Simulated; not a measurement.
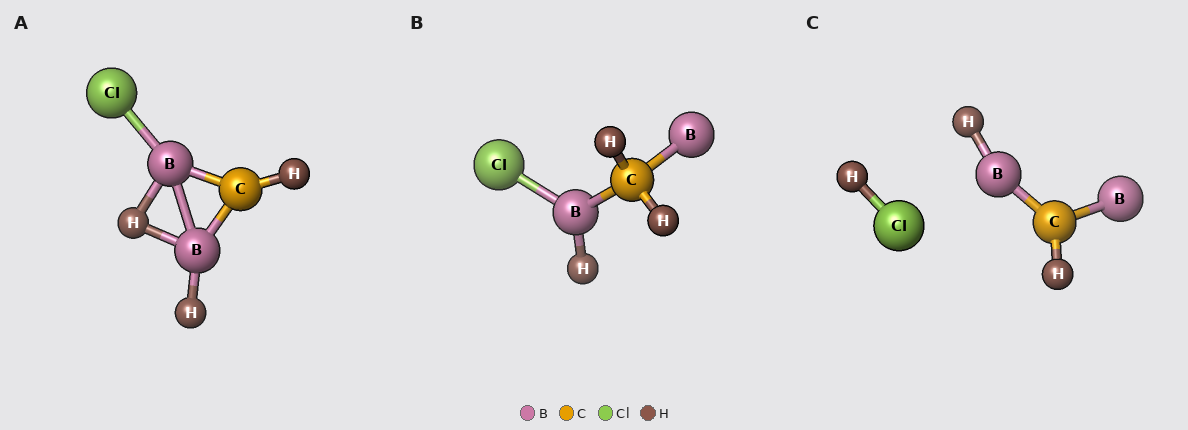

3 stationary structures of one formula. Geometries: PBE0-D4/def2-TZVP. Electronic energies: RHF-CCSD(T) (frozen core)/def2-TZVPP, without zero-point energy. No frequency run is at hand to confirm each as a minimum. Each is one conformer, not always the lowest.

Rank them by energy, lowest first.

A is lowest (Cs); B lies 205.0 kJ/mol above it (C1), C lies 443.9 kJ/mol above it (Cs).

Run times: 3 timed runs behind this (CCSD(T)/def2-TZVPP; inputs of 7 atoms) needed 18 to 25 s of wall time each, on 2 threads of Intel Xeon Platinum 8488C. The hosts were shared, and the program was a development build.
